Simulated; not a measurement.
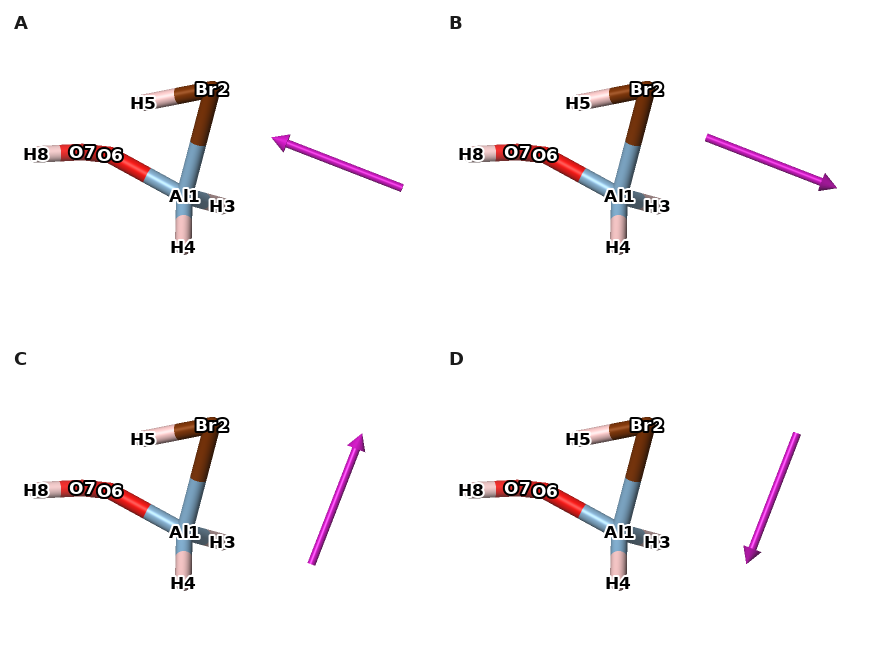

The same molecule four times, each with an arrow. Geometry: start. Level of theory: RKS PBE0-D4/def2-SVP.

Question: Which arrow points along the dipole moment, from the negative to the positive end?

Answer: A. The dipole moment is 2.69 D; it points from the side of H3 to the side of H8 (the outermost atoms at the two ends).

Time and hardware: the PBE0-D4/def2-SVP run behind this (8 atoms in its input) needed 43 s of wall time on 4 threads of Arm Neoverse V1. The host was shared, and the program was a development build.
